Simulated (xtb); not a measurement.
## Geometry relaxation of C₄N₂NiO₂ (part 1 of 3)

C₄N₂NiO₂ (trans-Ni(CN)2(CO)2), computed with GFN2-xTB (xtb 6.7.1 later snapshot).

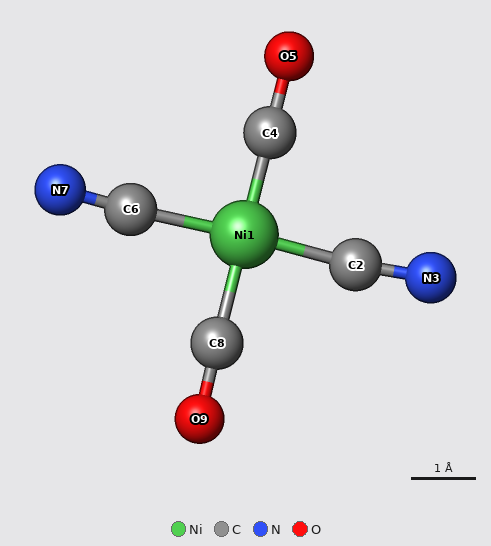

**Figure 1.** The input geometry (ball-and-stick view, seen on its broad side; atoms are numbered from 1 in the order of the input). Sticks mark near contacts. Bond lengths as drawn: C–N 1.16 to 1.20 Å, C–Ni 1.65 to 1.83 Å and C–O 1.22 to 1.23 Å.

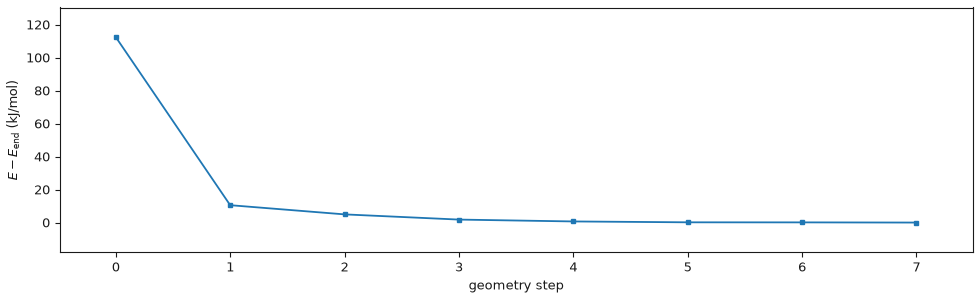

**Figure 2.** Progress of the relaxation, step by step (steps are counted from 0).

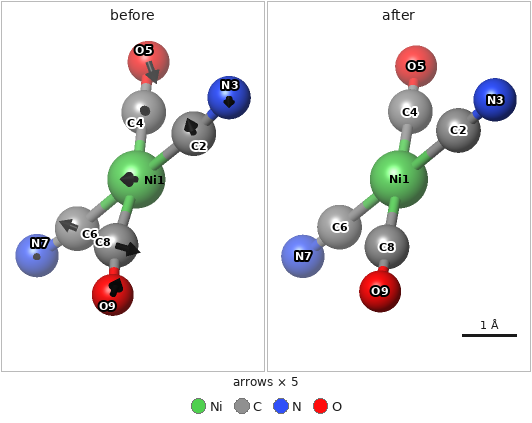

**Figure 3.** Before (left) and after (right) the relaxation, at one scale (ball-and-stick view, seen at a tilt). The black arrows give the displacements, magnified 5 times. The largest move after the best rigid fit is that of C8, 0.098 Å. Largest moves by element: C 0.098 Å, O 0.090 Å, Ni 0.084 Å, N 0.047 Å. Distances before and after: C4–O5 1.234 → 1.128 Å, C8–O9 1.216 → 1.128 Å, Ni1–C4 1.646 → 1.725 Å, Ni1–C8 1.784 → 1.728 Å. Among the angles that change: Ni1–C8–O9 169.6° → 178.9°, C4–Ni1–C8 171.2° → 179.5°, Ni1–C2–N3 173.9° → 179.5°. The energy falls by 112.4 kJ/mol in 7 geometry steps. (Atoms are counted from 1 in the order of the input.)

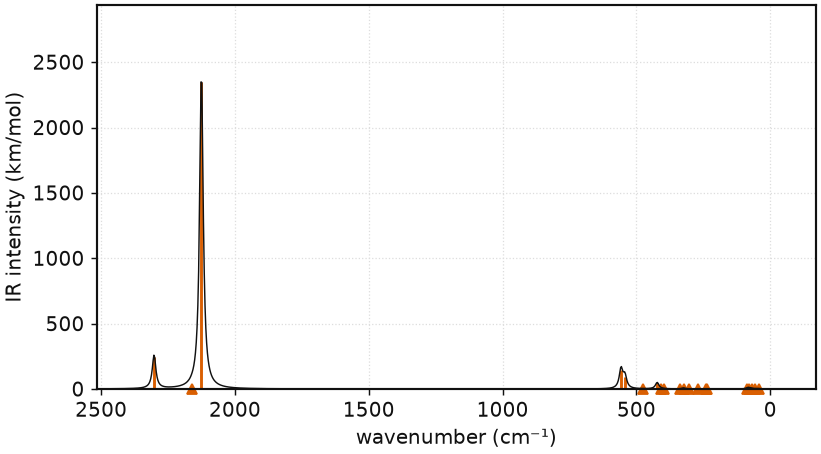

**Figure 4.** Harmonic infrared spectrum, unscaled: sticks (degenerate modes added up, dark ones marked on the axis) with a Lorentzian envelope of 16 cm⁻¹ full width, scaled to the tallest stick. 21 modes from 43 to 2303 cm⁻¹, none imaginary. The strongest line is at 2125 cm⁻¹ (2349 km/mol).

The input that produced these results follows, with the program's output.

Input (geom.xyz)
```
9

Ni    -0.002520     0.032130    -0.079540
C      1.812120    -0.017910    -0.087290
N      3.004080     0.054930    -0.022620
C      0.021330     1.676400    -0.006950
O      0.036600     2.908130     0.062590
C     -1.832410    -0.003910    -0.056670
N     -2.989850     0.030040     0.032990
C     -0.049220    -1.741100     0.114700
O     -0.037700    -2.954220     0.031060
```

File .CHRG
```
0
```

File .UHF
```
0
```

Run as:
```bash
xtb geom.xyz --gfn 2 --ohess loose > geom.out
```

What the program printed
```
* xtb version 6.7.1
   ID    Z sym.   atoms
    1   28 Ni     1
    2    6 C      2, 4, 6, 8
    3    7 N      3, 7
    4    8 O      5, 9

           -------------------------------------------------
          |                Calculation Setup                |
           -------------------------------------------------

          program call               : xtb geom.xyz --gfn 2 --ohess loose
          coordinate file            : geom.xyz
          omp threads                :                     1

           -------------------------------------------------
          |                 G F N 2 - x T B                 |
           -------------------------------------------------

      * Hamiltonian:
        H0-scaling (s, p, d)           1.850000    2.230000    2.230000
        zeta-weighting                 0.500000
      * Dispersion:
        s8                             2.700000
        a1                             0.520000
        a2                             5.000000
        s9                             5.000000
      * Repulsion:
        kExp                           1.500000    1.000000
        rExp                           1.000000
      * Coulomb:
        alpha                          2.000000
        third order                    shell-resolved
        anisotropic                    true
        a3                             3.000000
        a5                             4.000000
        cn-shift                       1.200000
        cn-exp                         4.000000
        max-rad                        5.000000

          ...................................................
          :                      SETUP                      :
          :.................................................:
          :  # basis functions                  42          :
          :  # atomic orbitals                  41          :
          :  # shells                           19          :
          :  # electrons                        48          :
          :  max. iterations                   250          :
          :  Hamiltonian                  GFN2-xTB          :
          :  restarted?                      false          :
          :  GBSA solvation                  false          :
          :  PC potential                    false          :
          :  electronic temp.          300.0000000     K    :
          :  accuracy                    1.0000000          :
          :  -> integral cutoff          0.2500000E+02      :
          :  -> integral neglect         0.1000000E-07      :
          :  -> SCF convergence          0.1000000E-05 Eh   :
          :  -> wf. convergence          0.1000000E-03 e    :
          :  Broyden damping             0.4000000          :
          :  net charge                          0          :
          :  unpaired electrons                  0          :
          ...................................................

 iter      E             dE          RMSdq      gap      omega  full diag
   1    -27.1691514 -0.271692E+02  0.162E+01    2.55       0.0  T
   2    -27.1976021 -0.284507E-01  0.108E+01    1.60       1.0  T
   3    -26.9977972  0.199805E+00  0.811E+00    0.89       1.0  T
   4    -27.3816487 -0.383852E+00  0.280E+00    1.46       1.0  T
   5    -27.4127721 -0.311233E-01  0.144E+00    1.32       1.0  T
   6    -27.4228293 -0.100573E-01  0.552E-01    1.40       1.0  T
   7    -27.4229161 -0.867437E-04  0.429E-01    1.39       1.0  T
   8    -27.4226805  0.235601E-03  0.315E-01    1.40       1.0  T
   9    -27.4231893 -0.508782E-03  0.810E-02    1.43       1.0  T
  10    -27.4231975 -0.819496E-05  0.518E-02    1.41       1.0  T
  11    -27.4232080 -0.105381E-04  0.119E-02    1.42       2.8  T
  12    -27.4232089 -0.933332E-06  0.746E-03    1.42       4.5  T
  13    -27.4232091 -0.143064E-06  0.555E-03    1.42       6.0  T
  14    -27.4232092 -0.131778E-06  0.116E-03    1.42      28.7  T
  15    -27.4232092  0.360386E-08  0.146E-03    1.42      22.8  T
  16    -27.4232092 -0.891693E-08  0.211E-04    1.42     157.6  T
  17    -27.4232092 -0.123560E-09  0.128E-04    1.42     260.9  T

   *** convergence criteria satisfied after 17 iterations ***

         #    Occupation            Energy/Eh            Energy/eV
      -------------------------------------------------------------
         1        2.0000           -0.8303741             -22.5956
       ...           ...                  ...                  ...
        18        2.0000           -0.5032269             -13.6935
        19        2.0000           -0.4845854             -13.1862
        20        2.0000           -0.4830399             -13.1442
        21        2.0000           -0.4761763             -12.9574
        22        2.0000           -0.4756772             -12.9438
        23        2.0000           -0.4614226             -12.5559
        24        2.0000           -0.4516141             -12.2890 (HOMO)
        25                         -0.3993246             -10.8662 (LUMO)
        26                         -0.3611301              -9.8268
        27                         -0.3508492              -9.5471
        28                         -0.3435650              -9.3489
        29                         -0.2804262              -7.6308
       ...                                ...                  ...
        41                          1.3244545              36.0402
      -------------------------------------------------------------
                  HL-Gap            0.0522896 Eh            1.4229 eV
             Fermi-level           -0.4254694 Eh          -11.5776 eV

 SCC (total)                   0 d,  0 h,  0 min,  0.009 sec
 SCC setup                      ...        0 min,  0.000 sec (  0.786%)
 Dispersion                     ...        0 min,  0.000 sec (  0.514%)
 classical contributions        ...        0 min,  0.000 sec (  0.080%)
 integral evaluation            ...        0 min,  0.001 sec ( 11.365%)
 iterations                     ...        0 min,  0.006 sec ( 65.891%)
 molecular gradient             ...        0 min,  0.002 sec ( 20.381%)
 printout                       ...        0 min,  0.000 sec (  0.818%)

         :::::::::::::::::::::::::::::::::::::::::::::::::::::
         ::                     SUMMARY                     ::
         :::::::::::::::::::::::::::::::::::::::::::::::::::::
         :: total energy             -27.145464906848 Eh    ::
         :: gradient norm              0.356927935005 Eh/a0 ::
         :: HOMO-LUMO gap              1.422872149608 eV    ::
         ::.................................................::
         :: SCC energy               -27.423195791989 Eh    ::
         :: -> isotropic ES            0.040258103948 Eh    ::
         :: -> anisotropic ES          0.001835816432 Eh    ::
         :: -> anisotropic XC          0.019600872626 Eh    ::
         :: -> dispersion             -0.008130788406 Eh    ::
         :: repulsion energy           0.277730885141 Eh    ::
         :: add. restraining           0.000000000000 Eh    ::
         :: total charge               0.000000000000 e     ::
         :::::::::::::::::::::::::::::::::::::::::::::::::::::

      -----------------------------------------------------------
     |                   =====================                   |
     |                        A N C O P T                        |
     |                   =====================                   |
     |               Approximate Normal Coordinate               |
     |                Rational Function Optimizer                |
      -----------------------------------------------------------

          ...................................................
          :                      SETUP                      :
          :.................................................:
          :   optimization level             loose          :
          :   max. optcycles                   200          :
          :   ANC micro-cycles                  20          :
          :   degrees of freedom                21          :
          :.................................................:
          :   RF solver                   davidson          :
          :   write xtbopt.log                true          :
          :   linear?                        false          :
          :   energy convergence         0.5000000E-04 Eh   :
          :   grad. convergence          0.4000000E-02 Eh/α :
          :   maximum RF displ.          1.0000000          :
          :   Hlow (freq-cutoff)         0.1000000E-01      :
          :   Hmax (freq-cutoff)         5.0000000          :
          :   S6 in model hess.         20.0000000          :
          ...................................................

generating ANC from exact Hessian ...
Using Lindh-Hessian (1995)
 Shifting diagonal of input Hessian by    9.9862323821294750E-003
 Lowest  eigenvalues of input Hessian
    0.000000    0.000000    0.000000    0.000000    0.000000    0.000000
    0.010000    0.012203    0.012672    0.013482    0.017722    0.037957
    0.056956    0.063685    0.083556    0.178977    0.214611    0.258855
 Highest eigenvalues
    0.866464    1.101423    2.096924    2.185072    2.360802    2.506499

........................................................................
.............................. CYCLE    1 ..............................
........................................................................

 iter      E             dE          RMSdq      gap      omega  full diag
   1    -27.4232092 -0.274232E+02  0.359E-05    1.42       0.0  T
   2    -27.4232092  0.222400E-11  0.282E-05    1.42    1183.3  T
   3    -27.4232092 -0.579092E-11  0.147E-05    1.42    2264.6  T
     SCC iter.                  ...        0 min,  0.001 sec
     gradient                   ...        0 min,  0.002 sec
 * total energy  :   -27.1454649 Eh     change       -0.8950707E-10 Eh
   gradient norm :     0.3569258 Eh/α   predicted     0.0000000E+00 (-100.00%)
   displ. norm   :     0.2250347 α      lambda       -0.6396761E-01
   maximum displ.:     0.1277051 α      in ANC's #18, #13, #11, ...

........................................................................
.............................. CYCLE    2 ..............................
........................................................................

 iter      E             dE          RMSdq      gap      omega  full diag
   1    -27.5563753 -0.275564E+02  0.114E+00    2.05       0.0  T
   2    -27.5609060 -0.453064E-02  0.804E-01    1.77       1.0  T
   3    -27.5619535 -0.104748E-02  0.591E-01    1.71       1.0  T
   4    -27.5621793 -0.225803E-03  0.420E-01    1.76       1.0  T
   5    -27.5623868 -0.207581E-03  0.120E-01    1.76       1.0  T
   6    -27.5624737 -0.868944E-04  0.663E-02    1.74       1.0  T
   7    -27.5624786 -0.483048E-05  0.121E-02    1.75       2.8  T
   8    -27.5624788 -0.232593E-06  0.479E-03    1.75       7.0  T
   9    -27.5624789 -0.791067E-07  0.310E-03    1.75      10.8  T
  10    -27.5624789 -0.335799E-07  0.148E-03    1.75      22.5  T
  11    -27.5624789 -0.268564E-09  0.812E-04    1.75      41.1  T
  12    -27.5624789 -0.306525E-08  0.491E-04    1.75      67.9  T
     SCC iter.                  ...        0 min,  0.004 sec
     gradient                   ...        0 min,  0.002 sec
 * total energy  :   -27.1842682 Eh     change       -0.3880332E-01 Eh
   gradient norm :     0.0707443 Eh/α   predicted    -0.3360347E-01 ( -13.40%)
   displ. norm   :     0.1201406 α      lambda       -0.4087972E-02
   maximum displ.:     0.0516835 α      in ANC's #10, #6, #4, ...

........................................................................
.............................. CYCLE    3 ..............................
........................................................................
```

The xtb run behind this (9 atoms in its input) needed 0.4 s of wall time on one thread of Arm Neoverse V1. The host was shared with other jobs.
